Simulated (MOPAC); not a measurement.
**C4H9Al (AlMe2(vinyl)): a chain of runs**

We compute a structure relaxation (singlet C4H9Al, PM3), then vibrational wavenumbers (singlet C4H9Al, PM3), then the charge distribution (singlet C4H9Al, PM3), then the excited states (singlet C4H9Al, INDO/S(20 orbitals)), then a single-point energy (triplet C4H9Al, PM3), then a structure relaxation (triplet C4H9Al, PM3) of C4H9Al. 

Program for the calculation: MOPAC 23.2.5.

3 further runs of the same task are left out: 2 that didn't finish, 1 set aside as unsound or not needed.

### 1 Starting point

C4H9Al: 14 atoms, total charge 0, spin state singlet. As SMILES, `C=[CH][Al]([CH3])[CH3]`. All atoms were displaced at random from a relaxed shape. The run starts from this shape.

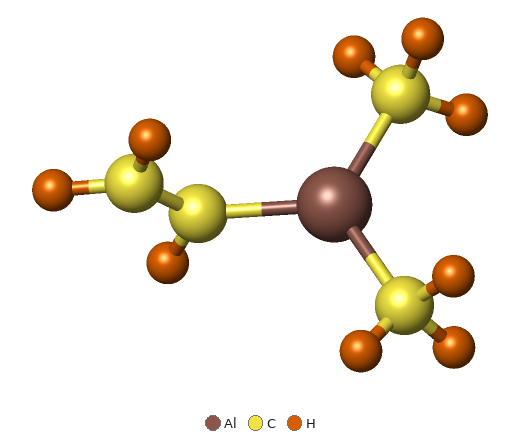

The structure, seen from a chosen angle (aluminium brown, carbon yellow, hydrogen orange).

### 2 A geometry optimisation at PM3 (run 1)

Input file c4h9al.mop:

```
PM3 GNORM=0.01 LBFGS CYCLES=300 AUX(PRECISION=6) THREADS=1
AlMe2(vinyl), PM3
C=[CH][Al]([CH3])[CH3]
Al    0.000000  0    0.000000  0    0.000000  0   0   0   0
C     1.961837  1    0.000000  0    0.000000  0   1   0   0
H     1.135850  1  110.349300  1    0.000000  0   2   1   0
H     1.143194  1  103.723180  1  121.013790  1   2   3   1
H     1.117787  1  106.012580  1  112.831590  1   2   3   4
C     2.005986  1  121.287500  1  -74.903510  1   1   2   5
H     1.059974  1  114.915450  1  164.011710  1   6   1   2
H     1.116603  1  101.721750  1  122.608050  1   6   7   1
H     1.114170  1  110.529970  1  107.419990  1   6   7   8
C     1.936203  1  118.798570  1  103.514050  1   1   2   5
C     1.327597  1  125.531230  1  -93.243480  1  10   1   2
H     1.124086  1  112.939120  1  164.466310  1  10  11   1
H     1.060114  1  124.262020  1  175.898960  1  11  10  12
H     1.159441  1  113.012140  1 -168.744660  1  11  13  10
```

On the command line:

```sh
$ mopac c4h9al.mop
```

c4h9al.out:

```text
MOPAC v23.2.5
PM3 CALCULATION RESULTS
[...]
 *  GNORM      - EXIT WHEN GRADIENT NORM DROPS BELOW 0.010
[...]
           Empirical Formula: C4 H9 Al  =    14 atoms
      MOLECULAR POINT GROUP   :   C1
[...]
 CYCLE:     1 TIME:   0.008 TIME LEFT:  2.00D  GRAD.:   116.161 HEAT:  40.99852
[...]
 CYCLE:   126 TIME:   0.008 TIME LEFT:  2.00D  GRAD.:     0.297 HEAT:  17.12764
[...]
     HERBERTS TEST WAS SATISFIED IN BFGS
     SCF FIELD WAS ACHIEVED
[...]
          FINAL HEAT OF FORMATION =         17.12774 KCAL/MOL =      71.66246 KJ/MOL
          COSMO AREA              =        139.87 SQUARE ANGSTROMS
          COSMO VOLUME            =        132.33 CUBIC ANGSTROMS
          GRADIENT NORM           =          0.32675          =       0.08733 PER ATOM
          IONIZATION POTENTIAL    =          9.949929 EV
          HOMO LUMO ENERGIES (EV) =         -9.950 -1.533
          NO. OF FILLED LEVELS    =         14
          MOLECULAR WEIGHT        =         84.0966         POINT GROUP:  C1
[...]
              NET ATOMIC CHARGES AND DIPOLE CONTRIBUTIONS
  ATOM NO.   TYPE          CHARGE      No. of ELECS.   s-Pop       p-Pop
    1         Al           0.575864        2.4241     0.67395     1.75019
    2          C          -0.309962        4.3100     1.18408     3.12589
    3          H           0.041100        0.9589     0.95890
    4          H           0.043867        0.9561     0.95613
    5          H           0.047547        0.9525     0.95245
    6          C          -0.327730        4.3277     1.18870     3.13903
    7          H           0.045365        0.9546     0.95464
    8          H           0.044841        0.9552     0.95516
    9          H           0.045726        0.9543     0.95427
   10          C          -0.361909        4.3619     1.26767     3.09424
   11          C          -0.075343        4.0753     1.18691     2.88844
   12          H           0.092024        0.9080     0.90798
[...]
 DIPOLE           X         Y         Z       TOTAL
 POINT-CHG.    -0.346     0.010     0.005     0.346
 HYBRID        -0.306     0.056     0.030     0.313
 SUM           -0.652     0.066     0.035     0.656
[...]
 * JOB ENDED NORMALLY *
[...]
```

Run time: 0.34 s. Hardware: 1 thread of Arm Neoverse N1, shared host.

Step by step:

| step | energy from the first frame kept (eV) |
| --- | --- |
| 0 | 0.0000 |
| 6 | -0.7382 |
| 12 | -0.9757 |
| 18 | -0.9916 |
| 24 | -0.9925 |
| 30 | -0.9927 |
| 36 | -0.9931 |
| 42 | -0.9953 |
| 48 | -1.0039 |
| 54 | -1.0205 |
| 60 | -1.0245 |
| 66 | -1.0290 |
| 72 | -1.0336 |
| 78 | -1.0348 |
| 84 | -1.0351 |
| 90 | -1.0350 |
| 96 | -1.0341 |
| 102 | -1.0351 |
| 108 | -1.0349 |
| 114 | -1.0351 |
| 120 | -1.0351 |
| 125 | -1.0351 |

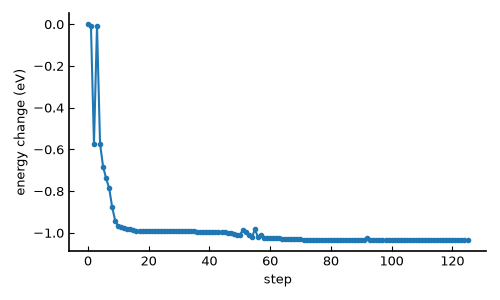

Energy along the run.

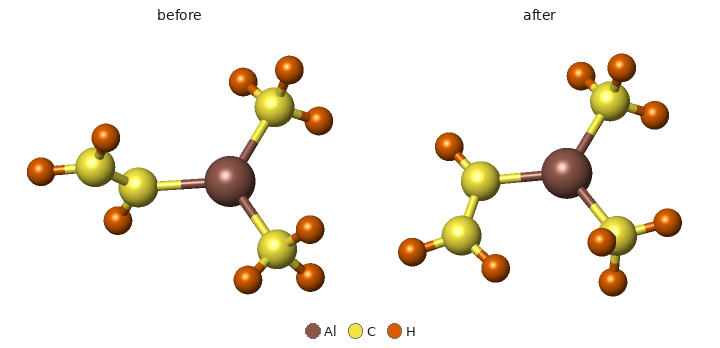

Before and after, at one scale.

After the run. Bond lengths: Al1–C2 1.902 Å, Al1–C6 1.902 Å, Al1–C10 1.817 Å, C10–C11 1.323 Å, C2–H3 1.090 Å, C2–H4 1.092 Å, C2–H5 1.095 Å, C6–H7 1.094 Å, C6–H8 1.091 Å, C6–H9 1.094 Å, C10–H12 1.084 Å, C11–H13 1.091 Å, C11–H14 1.089 Å. Some angles: C2–Al1–C6 117.3°, C2–Al1–C10 121.1°, C6–Al1–C10 121.7°, Al1–C10–C11 110.4°, Al1–C2–H3 112.1°, Al1–C2–H4 111.3°, Al1–C2–H5 109.7°, Al1–C6–H7 111.0°, Al1–C6–H8 111.6°, Al1–C6–H9 110.8°.

### 3 Vibrational wavenumbers at PM3 (run 2)

Input file calc.mop:

```
PM3 LET FORCE THERMO(100,1000,300) AUX(PRECISION=6) T=10M THREADS=1
AlMe2(vinyl)

Al     0.000000 1     0.000000 1     0.000000 1
C      1.902408 1     0.000000 1     0.000000 1
H      2.311776 1     1.010627 1     0.000000 1
H      2.299011 1    -0.531259 1    -0.867759 1
H      2.271777 1    -0.511828 1     0.895310 1
C     -0.871329 1    -1.611412 1    -0.511650 1
H     -1.525043 1    -1.973928 1     0.286927 1
H     -0.153983 1    -2.399898 1    -0.743090 1
H     -1.494010 1    -1.453117 1    -1.397334 1
C     -0.937425 1     1.480387 1     0.481830 1
C     -2.237071 1     1.261460 1     0.366791 1
H     -0.503139 1     2.418881 1     0.807004 1
H     -2.614950 1     0.293807 1     0.034855 1
H     -3.017306 1     1.989537 1     0.583496 1
```

On the command line:

```sh
$ mopac calc.mop
```

calc.out:

```text
MOPAC v23.2.5
PM3 CALCULATION RESULTS
[...]
           Empirical Formula: C4 H9 Al  =    14 atoms
      MOLECULAR POINT GROUP   :   C1
[...]
 DIPOLE           X         Y         Z       TOTAL
 POINT-CHG.    -0.346     0.010     0.005     0.346
 HYBRID        -0.306     0.056     0.030     0.313
 SUM           -0.652     0.066     0.035     0.656
          GRADIENT NORM =   0.38336
[...]
         ENERGY IS NOT MEANINGFULL. ZERO POINT ENERGY PRINTED
[...]
 FREQUENCY           -30.69         C  2 -- H  3         +26.8% (-99.9%)      2.3%
[...]
 FREQUENCY           -19.38         C  2 -- H  4         +22.0% (-99.9%)     20.0%
[...]
 FREQUENCY          3168.98         C  2 -- H  3         +49.1% ( 72.1%)     98.1%
[...]
 FREQUENCY          3181.91         C 10 -- H 12         +95.0% ( 98.8%)    100.0%
[...]
 FREQUENCY          3251.41         C  6 -- H  8         +47.4% ( 66.3%)     98.4%
[...]
 FREQUENCY          3252.47         C  2 -- H  3         +45.9% ( 65.3%)     98.2%
[...]
   TEMP. (K)   PARTITION FUNCTION   H.O.F.    ENTHALPY  HEAT CAPACITY ENTROPY
                                   KCAL/MOL   CAL/MOLE    CAL/K/MOL  CAL/K/MOL
 298.00  VIB.     0.2124D+04                  3588.2650    21.6407    27.2657
         ROT.     0.1548D+06                   888.2803     2.9808    26.7279
         INT.     0.3289D+09                  4476.5453    24.6215    53.9936
         TRA.     0.7456D+27                  1480.4672     4.9680    39.1995
         TOT.                       17.128    5957.0125    29.5895    93.1931
 100.00  VIB.     0.2185D+02                   564.2635     9.4325    11.7717
         ROT.     0.3010D+05                   298.0806     2.9808    23.4731
[...]
           FORCE CONSTANT IN CARTESIAN COORDINATES (Millidynes/A)
    ATOM   CHEMICAL       X               Y               Z
   NUMBER   SYMBOL  FORCE CONSTANT  FORCE CONSTANT  FORCE CONSTANT
      1      Al        4.806558        4.163685        1.501461
      2       C        4.620321        7.603532        7.205729
      3       H        1.380172        4.995432        0.659154
      4       H        1.320139        1.832002        3.812914
      5       H        1.207742        1.707045        3.913492
      6       C        6.916875        5.554034        7.012908
      7       H        2.419841        1.223497        3.268621
      8       H        2.839629        3.312983        0.889497
      9       H        2.254528        0.741627        3.906374
     10       C       13.005953        7.010024        1.921946
[...]
 * JOB ENDED NORMALLY *
[...]
```

Run time: 0.28 s. Hardware: 1 thread of Arm Neoverse N1, shared host.

### 4 Energy and one-electron properties at PM3 (run 3)

Input file c4h9al.mop:

```
PM3 PI DISP PL 1SCF AUX(PRECISION=9) THREADS=1
C4H9Al charge 0
C=[CH][Al]([CH3])[CH3]
Al 0.000000 1 0.000000 1 0.000000 1
C 1.902408 1 0.000000 1 0.000000 1
H 2.311776 1 1.010627 1 0.000000 1
H 2.299011 1 -0.531259 1 -0.867759 1
H 2.271777 1 -0.511828 1 0.895310 1
C -0.871329 1 -1.611412 1 -0.511650 1
H -1.525043 1 -1.973928 1 0.286927 1
H -0.153983 1 -2.399898 1 -0.743090 1
H -1.494010 1 -1.453117 1 -1.397334 1
C -0.937425 1 1.480387 1 0.481830 1
C -2.237071 1 1.261460 1 0.366791 1
H -0.503139 1 2.418881 1 0.807004 1
H -2.614950 1 0.293807 1 0.034855 1
H -3.017306 1 1.989537 1 0.583496 1
```

On the command line:

```sh
$ mopac c4h9al.mop
```

c4h9al.out:

```text
MOPAC v23.2.5
PM3 CALCULATION RESULTS
[...]
           Empirical Formula: C4 H9 Al  =    14 atoms
      MOLECULAR POINT GROUP   :   C1
[...]
     SCF FIELD WAS ACHIEVED
[...]
                              SUM =         17.12772 KCAL/MOL = FINAL HEAT OF FORMATION
          TOTAL ENERGY            =       -662.12478 EV
          ELECTRONIC ENERGY       =      -2416.65820 EV
          CORE-CORE REPULSION     =       1754.53342 EV
          COSMO AREA              =        139.87 SQUARE ANGSTROMS
          COSMO VOLUME            =        132.33 CUBIC ANGSTROMS
          IONIZATION POTENTIAL    =          9.949939 EV
          HOMO LUMO ENERGIES (EV) =         -9.950 -1.533
          NO. OF FILLED LEVELS    =         14
          MOLECULAR WEIGHT        =         84.0966         POINT GROUP:  C1
[...]
              NET ATOMIC CHARGES AND DIPOLE CONTRIBUTIONS
  ATOM NO.   TYPE          CHARGE      No. of ELECS.   s-Pop       p-Pop
    1         Al           0.575897        2.4241     0.67390     1.75020
    2          C          -0.310010        4.3100     1.18408     3.12593
    3          H           0.041110        0.9589     0.95889
    4          H           0.043878        0.9561     0.95612
    5          H           0.047559        0.9524     0.95244
    6          C          -0.327781        4.3278     1.18871     3.13908
    7          H           0.045375        0.9546     0.95462
    8          H           0.044850        0.9551     0.95515
    9          H           0.045737        0.9543     0.95426
   10          C          -0.361932        4.3619     1.26767     3.09426
   11          C          -0.075334        4.0753     1.18691     2.88843
   12          H           0.092037        0.9080     0.90796
[...]
 DIPOLE           X         Y         Z       TOTAL
 POINT-CHG.    -0.346     0.010     0.005     0.346
 HYBRID        -0.306     0.056     0.030     0.313
 SUM           -0.652     0.067     0.035     0.656
[...]
 * JOB ENDED NORMALLY *
[...]
```

Run time: 0.04 s. Hardware: 1 thread of Arm Neoverse N1, shared host.

Atomic charges (e):

| atom | program's own |
| --- | --- |
| Al1 | +0.576 |
| C2 | -0.310 |
| H3 | +0.041 |
| H4 | +0.044 |
| H5 | +0.048 |
| C6 | -0.328 |
| H7 | +0.045 |
| H8 | +0.045 |
| H9 | +0.046 |
| C10 | -0.362 |
| C11 | -0.075 |
| H12 | +0.092 |
| H13 | +0.073 |
| H14 | +0.066 |

(Part 1 of 2 ends here.)
